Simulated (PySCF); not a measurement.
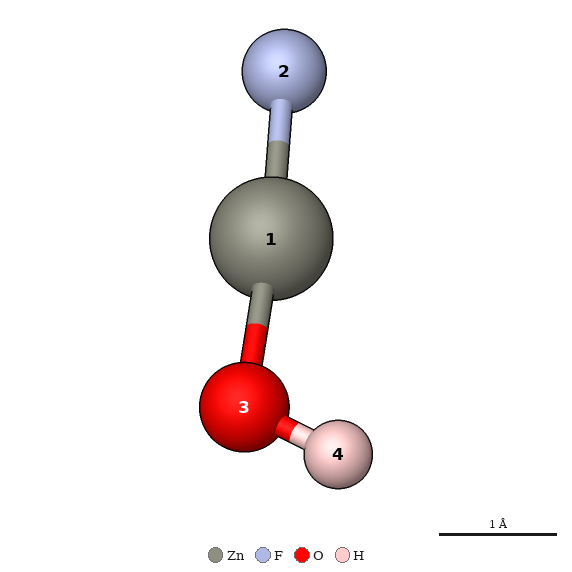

The atoms are numbered. Computed geometry: PBE0-D4/def2-TZVP optimisation. No frequency run is at hand to confirm it as a minimum.

List the bonds and their lengths.

```json
{"bond": "Zn1–F2", "length (Å)": "1.739"}
{"bond": "Zn1–O3", "length (Å)": "1.759"}
{"bond": "O3–H4", "length (Å)": "0.959"}
```

Timing: a run of the PBE0-D4/def2-TZVP relaxation behind this (4 atoms in its input) needed 45 s of wall time on 4 threads of Arm Neoverse V2. The host was shared with other jobs, which can slow a run.
